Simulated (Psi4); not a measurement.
# Single-point calculation of SiNH4O

SiNH4O, multiplicity 2, computed with BP86/6-31G*, UKS (Psi4 1.11).

The geometry comes from this level: PBE0-D4/def2-TZVP.

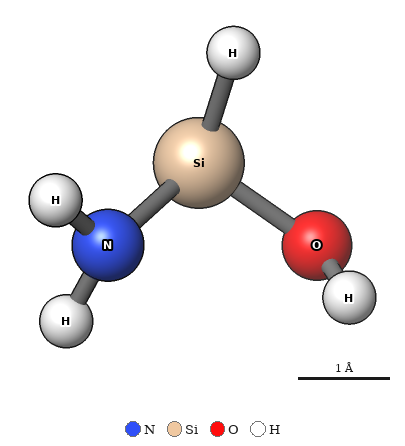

*The structure as given in the input (ball-and-stick view, seen at a tilt).*

### Input (calc.py)
```python
import psi4

psi4.set_memory('1600 MB')
psi4.set_num_threads(1)
psi4.core.set_output_file('psi4.out', False)

mol = psi4.geometry("""
0 2
N     -1.31317068     1.03613683    -1.08697047
Si     0.55387873     0.30046645     1.47644302
O      3.06683653    -1.27065185     0.51079297
H     -0.67255353     2.20738909    -2.44681739
H     -3.18570030     1.27216363    -0.81806244
H     -1.13213492    -1.25080972     3.14582708
H      2.79849542    -2.42338478    -0.86738429
units bohr
symmetry c1
""")

psi4.set_options({
    'basis': '6-31G*',
    'reference': 'uks',
    'puream': True,
    'scf_type': 'cd',
    'dft_radial_points': 99,
    'dft_spherical_points': 590,
    'cholesky_tolerance': 0.001,
    'maxiter': 100,
})

e_tot = psi4.energy("bp86", molecule=mol)
print(f'bp86 energy: {e_tot:.10f} Eh')
```

Machine: 1 thread of Intel Xeon @ 2.50GHz (Skylake/Cascade Lake), 16 GiB of memory available, shared host.

Launched with:
```bash
python calc.py
```

### Log
```
=> Loading Basis Set <=

    Name: 6-31G*
    Role: ORBITAL
    Keyword: BASIS

         ---------------------------------------------------------
                                   SCF
                              UKS Reference
                        1 Threads,   1525 MiB Core
         ---------------------------------------------------------

  ==> Geometry <==

    Molecular point group: c1
    Full point group: C1

    Geometry (in Bohr), charge = 0, multiplicity = 2:

       Center              X                  Y                   Z               Mass
    ------------   -----------------  -----------------  -----------------  -----------------
         N           -2.022005134829     0.997510124827    -1.623389985667    14.003074004430
         SI          -0.154955724829     0.261839744827     0.940023504333    27.976926534650
         O            2.358002075171    -1.309278555173    -0.025626545667    15.994914619570
         H           -1.381387984829     2.168762384827    -2.983236905667     1.007825032230
         H           -3.894534754829     1.233536924827    -1.354481955667     1.007825032230
         H           -1.840969374829    -1.289436425173     2.609407564333     1.007825032230
         H            2.089660965171    -2.462011485173    -1.403803805667     1.007825032230

  Running in c1 symmetry.

  Rotational constants: A =      0.80838  B =      0.24625  C =      0.19927 [cm^-1]
  Rotational constants: A =  24234.56987  B =   7382.40499  C =   5974.09148 [MHz]
  Nuclear repulsion =  111.033668838006434

  Charge       = 0
  Multiplicity = 2
  Electrons    = 33
  Nalpha       = 17
  Nbeta        = 16

  ==> Algorithm <==

  SCF Algorithm Type is CD.
  DIIS enabled.
  MOM disabled.
  Fractional occupation disabled.
  Guess Type is SAD.
  Energy threshold   = 1.00e-06
  Density threshold  = 1.00e-06
  Integral threshold = 1.00e-12

  ==> Primary Basis <==

  Basis Set: 6-31G*
    Blend: 6-31G*
    Number of shells: 28
    Number of basis functions: 54
    Number of Cartesian functions: 57
    Spherical Harmonics?: true
    Max angular momentum: 2

  ==> DFT Potential <==

   => LibXC <=

    Version 7.1.2

   => Composite Functional: BP86 <=

    BP86 GGA Exchange-Correlation Functional

    Deriv               =              1
    GGA                 =           TRUE
    Meta                =          FALSE

    Exchange Hybrid     =          FALSE
    MP2 Hybrid          =          FALSE

   => Exchange Functionals <=

    1.0000     XC_GGA_X_B88

   => Correlation Functionals <=

    1.0000     XC_GGA_C_P86

   => LibXC Density Thresholds  <==

    XC_GGA_C_P86:  1.00E-15
    XC_GGA_X_B88:  1.00E-15

   => Molecular Quadrature <=

    Radial Scheme          =       TREUTLER
    Pruning Scheme         =           NONE
    Nuclear Scheme         =       TREUTLER

    Blocking Scheme        =         OCTREE
    BS radius alpha        =              1
    Pruning alpha          =              1
    Radial Points          =             99
    Spherical Points       =            590
    Total Points           =         390804
    Total Blocks           =           2819
    Max Points             =            256
    Max Functions          =             54
    Weights Tolerance      =       1.00E-15

  ==> Integral Setup <==

  ==> CDJK: Cholesky-decomposed J/K Matrices <==

    J tasked:                     Yes
    K tasked:                      No
    wK tasked:                     No
    Integrals threads:              1
    Memory [MiB]:                 601
    Algorithm:                   Core
    Integral Cache:              NONE
    Schwarz Cutoff:             1E-12
    Cholesky tolerance:      1.00E-03
    No. Cholesky vectors:         184

  Cached 100.0% of DFT collocation blocks in 0.530 [GiB].

  Minimum eigenvalue in the overlap matrix is 2.7563731985E-02.
  Reciprocal condition number of the overlap matrix is 6.4379895162E-03.
    Using symmetric orthogonalization.

  ==> Pre-Iterations <==

  SCF Guess: Superposition of Atomic Densities via on-the-fly atomic UHF (no occupation information).

   -------------------------
    Irrep   Nso     Nmo
   -------------------------
     A         54      54
   -------------------------
    Total      54      54
   -------------------------

  ==> Iterations <==

                        Total Energy        Delta E     RMS |[F,P]|

   @UKS iter SAD:  -421.47186992602468   -4.21472e+02   0.00000e+00
   @UKS iter   1:  -421.42040679455982    5.14631e-02   1.94338e-02 DIIS/ADIIS
   @UKS iter   2:  -419.87393554731307    1.54647e+00   3.56205e-02 DIIS/ADIIS
   @UKS iter   3:  -421.85893975573811   -1.98500e+00   3.35462e-03 DIIS/ADIIS
   @UKS iter   4:  -421.87229500573460   -1.33552e-02   2.33627e-03 DIIS/ADIIS
   @UKS iter   5:  -421.87922739724746   -6.93239e-03   1.11849e-03 DIIS/ADIIS
   @UKS iter   6:  -421.88074018836664   -1.51279e-03   1.56151e-04 DIIS/ADIIS
   @UKS iter   7:  -421.88078025909675   -4.00707e-05   3.15791e-05 DIIS
   @UKS iter   8:  -421.88078212534708   -1.86625e-06   7.66480e-06 DIIS
   @UKS iter   9:  -421.88078224457485   -1.19228e-07   1.57989e-06 DIIS
   @UKS iter  10:  -421.88078224819935   -3.62451e-09   3.63036e-07 DIIS
  Energy and wave function converged.

  ==> Post-Iterations <==

   Electrons on quadrature grid:
      Nalpha   =   17.0000001330 ; deviation = 1.330e-07
      Nbeta    =   15.9999999460 ; deviation = -5.402e-08
      Ntotal   =   33.0000000790 ; deviation = 7.900e-08

   @Spin Contamination Metric:   1.190358800E-03
   @S^2 Expected:                7.500000000E-01
   @S^2 Observed:                7.511903588E-01
   @S   Expected:                5.000000000E-01
   @S   Observed:                5.000000000E-01

    Orbital Energies [Eh]
    ---------------------

    Alpha Occupied:

       1A    -65.469421     2A    -18.779587     3A    -14.006334
       4A     -5.069662     5A     -3.481880     6A     -3.480887
       7A     -3.479404     8A     -0.909263     9A     -0.783824
      10A     -0.498764    11A     -0.456025    12A     -0.427756
      13A     -0.339026    14A     -0.305020    15A     -0.269453
      16A     -0.248278    17A     -0.149289

    Alpha Virtual:

      18A      0.018576    19A      0.026927    20A      0.091568
      21A      0.107420    22A      0.110461    23A      0.144157
      24A      0.197291    25A      0.229141    26A      0.311191
      27A      0.328130    28A      0.467411    29A      0.541062
      30A      0.605209    31A      0.632529    32A      0.697446
      33A      0.768314    34A      0.778871    35A      0.832505
      36A      0.864124    37A      0.920227    38A      0.939228
      39A      0.962817    40A      1.008449    41A      1.065432
      42A      1.113621    43A      1.173345    44A      1.414036
      45A      1.634123    46A      1.674482    47A      1.691137
      48A      1.836011    49A      1.881396    50A      2.068724
      51A      2.244850    52A      2.311502    53A      2.349876
      54A      2.539588

    Beta Occupied:

       1A    -65.467218     2A    -18.778329     3A    -14.003706
       4A     -5.066854     5A     -3.478998     6A     -3.477415
       7A     -3.475600     8A     -0.906769     9A     -0.778408
      10A     -0.490039    11A     -0.453691    12A     -0.423666
      13A     -0.330760    14A     -0.300463    15A     -0.262385
      16A     -0.236659

    Beta Virtual:

      17A     -0.091441    18A      0.031422    19A      0.035776
      20A      0.102822    21A      0.112182    22A      0.122770
      23A      0.154414    24A      0.208394    25A      0.254346
      26A      0.321649    27A      0.340554    28A      0.488964
      29A      0.558143    30A      0.635075    31A      0.645016
      32A      0.720908    33A      0.778891    34A      0.786397
      35A      0.834272    36A      0.869312    37A      0.929165
      38A      0.943200    39A      0.969537    40A      1.012849
      41A      1.078603    42A      1.121358    43A      1.179103
      44A      1.417291    45A      1.641950    46A      1.679515
      47A      1.694952    48A      1.841427    49A      1.884660
      50A      2.077399    51A      2.251628    52A      2.314355
      53A      2.353210    54A      2.543718

    Final Occupation by Irrep:
              A
    DOCC [    16 ]
    SOCC [     1 ]
    NA   [    17 ]
    NB   [    16 ]

  @UKS Final Energy:  -421.88078224819935

   => Energetics <=

    Nuclear Repulsion Energy =            111.0336688380064345
    One-Electron Energy =                -802.6383274072843506
    Two-Electron Energy =                 307.7324026156643981
    DFT Exchange-Correlation Energy =     -38.0085262945858133
    Empirical Dispersion Energy =           0.0000000000000000
    VV10 Nonlocal Energy =                  0.0000000000000000
    Total Energy =                       -421.8807822481993526

  UHF NO Occupations:
  HONO-2 :   15  A 1.9999199
  HONO-1 :   16  A 1.9995918
  HONO-0 :   17  A 1.0000000
  LUNO+0 :   18  A 0.0004082
  LUNO+1 :   19  A 0.0000801
  LUNO+2 :   20  A 0.0000416
  LUNO+3 :   21  A 0.0000382

Computation Completed

Properties will be evaluated at   0.000000,   0.000000,   0.000000 [a0]

Properties computed using the SCF density matrix

 Multipole Moments:

 ------------------------------------------------------------------------------------
     Multipole            Electronic (a.u.)      Nuclear  (a.u.)        Total (a.u.)
 ------------------------------------------------------------------------------------

 L = 1.  Multiply by 2.5417464519 to convert [e a0] to [Debye]
 Dipole X            :          1.8012886           -2.4866306           -0.6853420
 Dipole Y            :          0.3031423           -0.1750497            0.1280925
 Dipole Z            :          0.7444016           -1.5405283           -0.7961267
 Magnitude           :                                                    1.0582623

 ------------------------------------------------------------------------------------

	total time  =         13 seconds =       0.22 minutes
```

### Standard output
```
bp86 energy: -421.8807822482 Eh
```

### Results in brief

| quantity | value |
| --- | --- |
| outcome | converged |
| total energy | −421.880782 hartree |
| basis functions | 54 |
| ⟨S²⟩ | 0.751 |
| dipole moment | 2.69 D |
| wall time | 15 s |
| peak memory | 0.78 GiB |
